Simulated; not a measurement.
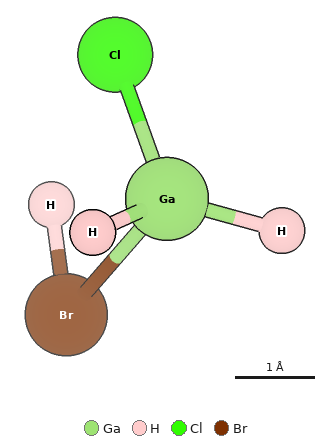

The structure as given in the input (ball-and-stick view, seen at a tilt). Sticks mark near contacts. Bond lengths as drawn: Br–Ga 2.88 Å, Br–H 1.44 Å, Cl–Ga 2.21 Å and Ga–H 1.55 Å.

**Nudged elastic band, with input and output: GaH₃BrCl**

The run: nudged elastic band of GaH₃BrCl. Method and program: RKS r2SCAN/def2-SVP.

It belongs to a series of runs on one base structure; here: band between the two ends.

### Log
```
Engine: dft, aarch64-unknown-linux-gnu
Functional definition: r2SCAN
  parameter k0 = 0.174
  parameter k1 = 0.065
  parameter a1 = 4.9479
  exchange = r2scan_x(k0 = k0, k1 = k1, a1 = a1)
  correlation = r2scan_c
1069 factors; their error is unknown
mean field evaluation 1: about -134975.9872 eV, gradient 2.6e1 eV
mean field evaluation 2: about -134975.5330 eV, gradient 3.4e1 eV
mean field evaluation 4: about -134977.0344 eV, gradient 7.5e-1 eV
mean field evaluation 8: about -134976.9461 eV, gradient 5.0e-2 eV
mean field -134976.94614222 eV, -4960.3112800664 hartree, gradient 3.4e-5 eV, S^2 0.000000; 0 other end points of the search recorded, 0 dependent functions left out
the calculation of the forces begins
reference -134976.94615215 eV, -4960.3112804315 hartree; 43, 43 occupied and 54, 54 virtual orbitals, 1069 factors
1069 factors; their error is unknown
mean field evaluation 16: about -134976.7521 eV, gradient 2.7e1 eV
mean field -134977.78749111 eV, -4960.3421990680 hartree, gradient 8.0e-6 eV, S^2 0.000000; 0 other end points of the search recorded, 0 dependent functions left out
[... from here on the field's lines of each further geometry are left out, up to the last ...]
NEB iter   1: max|band force component| = 1.974e1 eV/Å  barrier→ = 3.9275 eV  barrier← = 4.7689 eV  Δτ_max = 0.2000 Å  (288 SCF iters)
NEB iter   2: max|band force component| = 4.246e0 eV/Å  barrier→ = 0.5867 eV  barrier← = 1.4281 eV  Δτ_max = 0.2000 Å  (288 SCF iters)
NEB iter   3: max|band force component| = 2.398e0 eV/Å  barrier→ = 0.4308 eV  barrier← = 1.2721 eV  Δτ_max = 0.1990 Å  (272 SCF iters)
NEB iter   4: max|band force component| = 3.180e0 eV/Å  barrier→ = 0.4755 eV  barrier← = 1.3168 eV  Δτ_max = 0.1014 Å  (262 SCF iters)
NEB iter   5: max|band force component| = 4.934e-1 eV/Å  barrier→ = 0.3701 eV  barrier← = 1.2115 eV  CI = image 6  Δτ_max = 0.1983 Å  (252 SCF iters)
NEB iter   6: max|band force component| = 2.283e-1 eV/Å  barrier→ = 0.3704 eV  barrier← = 1.2118 eV  CI = image 6  Δτ_max = 0.0896 Å  (251 SCF iters)
NEB iter   7: max|band force component| = 2.295e-1 eV/Å  barrier→ = 0.3693 eV  barrier← = 1.2107 eV  CI = image 6  Δτ_max = 0.0450 Å  (253 SCF iters)
NEB iter   8: max|band force component| = 1.035e-1 eV/Å  barrier→ = 0.3691 eV  barrier← = 1.2104 eV  CI = image 6  Δτ_max = 0.0379 Å  (235 SCF iters)
the calculation of the forces begins
reference -134977.76282020 eV, -4960.3412924286 hartree; 43, 43 occupied and 54, 54 virtual orbitals, 1069 factors
1069 factors; their error is unknown
mean field -134976.57709429 eV, -4960.2977178050 hartree, gradient 1.2e-5 eV, S^2 0.000000; 1 other end points of the search recorded, 0 dependent functions left out
the calculation of the forces begins
reference -134976.57710404 eV, -4960.2977181636 hartree; 43, 43 occupied and 54, 54 virtual orbitals, 1069 factors
NEB iter   9: max|band force component| = 1.240e-2 eV/Å  barrier→ = 0.3690 eV  barrier← = 1.2104 eV  CI = image 6  Δτ_max = 0.0000 Å  (450 SCF iters)
```

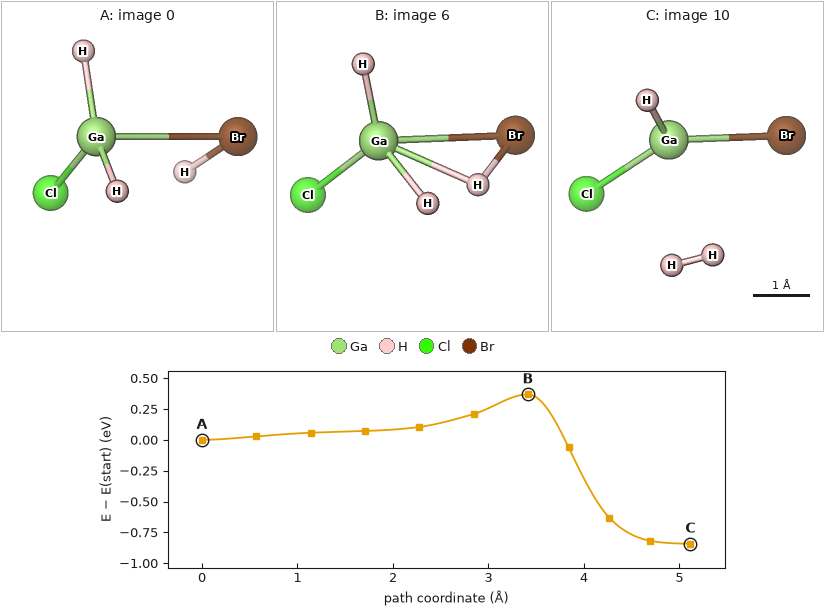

Images of the last band (counted from 0; ball-and-stick, seen at a tilt) above the energy along the path; the line is a cubic interpolation that uses the forces. The highest image is number 6, 0.369 eV above the start and 1.210 eV above the end (the climbing image); the end lies 0.841 eV below the start. The path is 5.11 Å long. The band converged in 9 iterations.

```
Total energy: -134976.57710404 eV, -4960.2977181636 hartree
Atom 0 at    -0.095450    -0.200219    -0.046861 Å, force    -0.002500    -0.001257    -0.005017 eV/Å
Atom 1 at    -0.082893     0.254016     1.546511 Å, force     0.000475    -0.000118     0.004904 eV/Å
Atom 2 at     1.199292    -0.095418    -0.875359 Å, force     0.001959     0.000170    -0.001614 eV/Å
Atom 3 at    -2.082395    -0.060223    -0.841472 Å, force    -0.000155    -0.000249    -0.000899 eV/Å
Atom 4 at     0.036034    -2.488433     1.333335 Å, force    -0.000579     0.004911    -0.000225 eV/Å
Atom 5 at    -0.033587    -0.924422     1.764846 Å, force     0.000799    -0.003456     0.002851 eV/Å
Dipole moment:     0.315577     0.149003     0.151229 e Å
this run last wrote the band of iteration 9 to [file]
```

### The last band as extended XYZ (Å, eV, eV/Å)
```
6
Properties=species:S:1:pos:R:3:forces:R:3 image=0 energy=-134976.94614
Ga    0.1879    0.2024    0.1541    0.0015   0.0158  -0.0118
H     0.3579    1.1519    1.3693   -0.0037  -0.0006   0.0014
H     1.1720   -0.1998   -0.9759   -0.0022  -0.0001  -0.0021
Cl   -1.9228   -0.2498   -0.3186    0.0125  -0.0088   0.0106
Br    0.2356   -2.2859    1.5987   -0.0017  -0.0118   0.0080
H    -1.0896   -2.1335    1.0534   -0.0063   0.0055  -0.0060
6
Properties=species:S:1:pos:R:3:forces:R:3 image=1 energy=-134976.91695
Ga    0.1707    0.2178    0.0715    0.0056  -0.0011   0.0054
H     0.3099    1.0529    1.3738    0.0114   0.0156  -0.0018
H     1.2210   -0.1251   -1.0190   -0.0010  -0.0042  -0.0067
Cl   -1.9079   -0.1406   -0.5072   -0.0019  -0.0193   0.0286
Br    0.2819   -2.3474    1.4419    0.0004   0.0127   0.0212
H    -1.1346   -2.1724    1.5200   -0.0145  -0.0039  -0.0468
6
Properties=species:S:1:pos:R:3:forces:R:3 image=2 energy=-134976.88818
Ga    0.1225    0.1991   -0.0053    0.0081  -0.0013   0.0092
H     0.2449    0.9719    1.3387    0.0040   0.0121  -0.0020
H     1.2186   -0.1570   -1.0467    0.0049  -0.0051  -0.0080
Cl   -1.9284   -0.0258   -0.6991   -0.0081  -0.0078   0.0125
Br    0.2468   -2.3951    1.2973    0.0163   0.0078  -0.0011
H    -0.9634   -2.1077    1.9961   -0.0251  -0.0058  -0.0106
6
Properties=species:S:1:pos:R:3:forces:R:3 image=3 energy=-134976.87361
Ga    0.0439    0.1541   -0.0638   -0.0075   0.0154  -0.0030
H     0.1306    0.8754    1.3136    0.0067   0.0063  -0.0094
H     1.1764   -0.1926   -1.0696   -0.0025  -0.0038  -0.0017
Cl   -1.9750    0.0220   -0.8607    0.0090  -0.0030   0.0077
Br    0.1433   -2.4384    1.2196    0.0161  -0.0040  -0.0073
H    -0.5782   -1.9352    2.3419   -0.0219  -0.0110   0.0136
6
Properties=species:S:1:pos:R:3:forces:R:3 image=4 energy=-134976.84115
Ga   -0.0408    0.0888   -0.0751    0.0046   0.0232  -0.0084
H    -0.0079    0.7042    1.3583    0.0074   0.0477  -0.0272
H     1.1401   -0.1677   -1.0494   -0.0088  -0.0031  -0.0152
Cl   -2.0273   -0.0117   -0.9417    0.0048  -0.0032  -0.0082
Br    0.0281   -2.5038    1.2403    0.0074   0.0119  -0.0200
H    -0.1512   -1.6246    2.3485   -0.0154  -0.0765   0.0791
6
Properties=species:S:1:pos:R:3:forces:R:3 image=5 energy=-134976.73643
Ga   -0.0775    0.0129   -0.0444    0.0141   0.0859   0.0125
H    -0.0633    0.4949    1.4530   -0.0006   0.1009  -0.0493
H     1.1501   -0.1434   -0.9754   -0.0217  -0.0107  -0.0414
Cl   -2.0576   -0.0345   -0.9022    0.0053  -0.0055  -0.0317
Br    0.0253   -2.5608    1.3396    0.0069  -0.0290   0.0055
H    -0.0360   -1.2837    2.0104   -0.0040  -0.1416   0.1044
6
Properties=species:S:1:pos:R:3:forces:R:3 image=6 energy=-134976.57709
Ga   -0.0954   -0.2002   -0.0469   -0.0025  -0.0013  -0.0050
H    -0.0829    0.2540    1.5465    0.0005  -0.0001   0.0049
H     1.1993   -0.0954   -0.8754    0.0020   0.0002  -0.0016
Cl   -2.0824   -0.0602   -0.8415   -0.0002  -0.0002  -0.0009
Br    0.0360   -2.4884    1.3333   -0.0006   0.0049  -0.0002
H    -0.0336   -0.9244    1.7648    0.0008  -0.0035   0.0029
6
Properties=species:S:1:pos:R:3:forces:R:3 image=7 energy=-134977.00705
Ga   -0.0931   -0.4492   -0.0928    0.0141  -1.0122  -0.1828
H    -0.0952    0.2249    1.6342    0.0174  -0.1356   0.3669
H     1.2017   -0.0478   -0.8277   -0.0032   0.1473   0.1635
Cl   -2.0709   -0.0686   -0.8249    0.0366   0.0720   0.1237
Br    0.0487   -2.5412    1.2077   -0.0152  -0.2338  -0.5430
H    -0.0502   -0.6328    1.7844   -0.0498   1.1623   0.0718
6
Properties=species:S:1:pos:R:3:forces:R:3 image=8 energy=-134977.57543
Ga   -0.0784   -0.6746   -0.1650    0.0264  -0.4439  -0.1407
H    -0.1152    0.3494    1.7042   -0.0097   0.2338   0.1455
H     1.1873   -0.0234   -0.7694   -0.0355   0.0350   0.1025
Cl   -2.0458   -0.0951   -0.8035    0.0420  -0.0037   0.0712
Br    0.0562   -2.6629    1.0451   -0.0135  -0.2517  -0.3459
H    -0.0630   -0.4081    1.8696   -0.0097   0.4304   0.1673
6
Properties=species:S:1:pos:R:3:forces:R:3 image=9 energy=-134977.76281
Ga   -0.0659   -0.8095   -0.2281    0.0065  -0.0522  -0.0238
H    -0.1533    0.5216    1.7549   -0.0082   0.0632   0.0232
H     1.1854   -0.0456   -0.7142   -0.0026  -0.0099   0.0204
Cl   -2.0328   -0.1668   -0.7966    0.0017  -0.0158   0.0088
Br    0.0589   -2.8191    0.8660   -0.0063  -0.0645  -0.0801
H    -0.0514   -0.1953    1.9991    0.0089   0.0792   0.0516
6
Properties=species:S:1:pos:R:3:forces:R:3 image=10 energy=-134977.78749
Ga   -0.0444   -0.9003   -0.2663    0.0260   0.0130   0.0136
H    -0.3471    0.6035    1.7725   -0.0245   0.0191  -0.0109
H     1.2148   -0.1084   -0.6788   -0.0033  -0.0038  -0.0069
Cl   -2.0107   -0.2065   -0.7649   -0.0217   0.0024  -0.0140
Br    0.0670   -2.9530    0.7215   -0.0045  -0.0095   0.0020
H     0.0613    0.0500    2.0971    0.0281  -0.0213   0.0162
```

The run was set up as follows.

### Input
```yaml
crystal:
  periodic: [false, false, false]
  atoms:
    - { symbol: Ga, position_ang: [0.187934, 0.202446, 0.15413] }
    - { symbol: H, position_ang: [0.357938, 1.151888, 1.369337] }
    - { symbol: H, position_ang: [1.171967, -0.19977, -0.975937] }
    - { symbol: Cl, position_ang: [-1.922778, -0.24981, -0.318593] }
    - { symbol: Br, position_ang: [0.235551, -2.28594, 1.598665] }
    - { symbol: H, position_ang: [-1.089611, -2.133514, 1.053398] }
basis:
  gaussian: { orbitals: def2-SVP }
hamiltonian:
  xc: r2scan
neb:
  order_check: false
  images: 9
  f_tol: 0.05
  max_iterations: 60
  final_atoms:
    - { symbol: Ga, position_ang: [-0.044399, -0.90025855, -0.26633874] }
    - { symbol: H, position_ang: [-0.34710504, 0.60350713, 1.77246166] }
    - { symbol: H, position_ang: [1.21482785, -0.10844944, -0.67875093] }
    - { symbol: Cl, position_ang: [-2.01065882, -0.20649722, -0.76489545] }
    - { symbol: Br, position_ang: [0.06704868, -2.95297146, 0.72146208] }
    - { symbol: H, position_ang: [0.06128733, 0.04996952, 2.09706138] }
  initial_path:
    images:
      - { positions_ang: [[0.187934, 0.202446, 0.15413], [0.357938, 1.151888, 1.369337], [1.171967, -0.19977, -0.975937], [-1.922778, -0.24981, -0.318593], [0.235551, -2.28594, 1.598665], [-1.089611, -2.133514, 1.053398]] }
      - { positions_ang: [[0.13345367, 0.15021803, 0.10645489], [0.30797117, 0.95894598, 1.4575064], [1.17499112, -0.17892424, -0.98161248], [-1.96288571, -0.25844233, -0.45121538], [0.15019924, -2.32852967, 1.5014493], [-0.86272849, -1.85796776, 1.24841727]] }
      - { positions_ang: [[0.07897333, 0.09799006, 0.05877978], [0.25800434, 0.76600395, 1.5456758], [1.17801523, -0.15807848, -0.98728796], [-2.00299341, -0.26707466, -0.58383775], [0.06484748, -2.37111934, 1.40423359], [-0.63584598, -1.58242152, 1.44343654]] }
      - { positions_ang: [[0.024493, 0.04576209, 0.01110467], [0.20803752, 0.57306193, 1.6338452], [1.18103935, -0.13723272, -0.99296344], [-2.04310112, -0.27570699, -0.71646013], [-0.02050428, -2.41370902, 1.30701789], [-0.40896347, -1.30687528, 1.63845581]] }
      - { positions_ang: [[-0.02998733, -0.00646588, -0.03657044], [0.15807069, 0.38011991, 1.72201459], [1.18406347, -0.11638696, -0.99863892], [-2.08320882, -0.28433932, -0.84908251], [-0.10585604, -2.45629869, 1.20980219], [-0.18208096, -1.03132905, 1.83347509]] }
      - { positions_ang: [[-0.08446767, -0.05869385, -0.08424555], [0.10810386, 0.18717788, 1.81018399], [1.18708758, -0.09554121, -1.0043144], [-2.12331653, -0.29297165, -0.98170489], [-0.1912078, -2.49888836, 1.11258648], [0.04480155, -0.75578281, 2.02849436]] }
      - { positions_ang: [[-0.07645393, -0.22700679, -0.12066419], [0.01706208, 0.27044373, 1.80263953], [1.19263564, -0.09812285, -0.9392017], [-2.10078499, -0.27567677, -0.938343], [-0.1395565, -2.58970498, 1.0343616], [0.04809871, -0.59463234, 2.04220776]] }
      - { positions_ang: [[-0.0684402, -0.39531973, -0.15708283], [-0.0739797, 0.35370958, 1.79509506], [1.19818369, -0.1007045, -0.87408901], [-2.07825344, -0.25838188, -0.89498111], [-0.08790521, -2.6805216, 0.95613672], [0.05139586, -0.43348188, 2.05592117]] }
      - { positions_ang: [[-0.06042646, -0.56363267, -0.19350146], [-0.16502148, 0.43697543, 1.78755059], [1.20373174, -0.10328614, -0.80897632], [-2.0557219, -0.24108699, -0.85161923], [-0.03625391, -2.77133822, 0.87791184], [0.05469302, -0.27233141, 2.06963457]] }
      - { positions_ang: [[-0.05241273, -0.73194561, -0.2299201], [-0.25606326, 0.52024128, 1.78000612], [1.2092798, -0.10586779, -0.74386362], [-2.03319036, -0.2237921, -0.80825734], [0.01539738, -2.86215484, 0.79968696], [0.05799017, -0.11118094, 2.08334798]] }
      - { positions_ang: [[-0.044399, -0.90025855, -0.26633874], [-0.34710504, 0.60350713, 1.77246166], [1.21482785, -0.10844944, -0.67875093], [-2.01065882, -0.20649722, -0.76489545], [0.06704868, -2.95297146, 0.72146208], [0.06128733, 0.04996952, 2.09706138]] }
```

Command:
```bash
dft run input.yaml --threads 4 --pin off --max-ram 5120MiB --backend cpu --events-out ev --progress --plain --runs-dir out
```

### Summary

| quantity | value |
| --- | --- |
| outcome | converged |
| highest image above the start | 0.369 eV |
| highest image above the end | 1.210 eV |
| hardware | 4 threads of Arm Neoverse V2, 24 GiB of memory available, shared host |
| wall time | 2.3 min (CPU time 8.7 min) |
| peak memory | 0.18 GiB |

### Remarks

Whether the highest image is a saddle point, and of what order, was not checked.
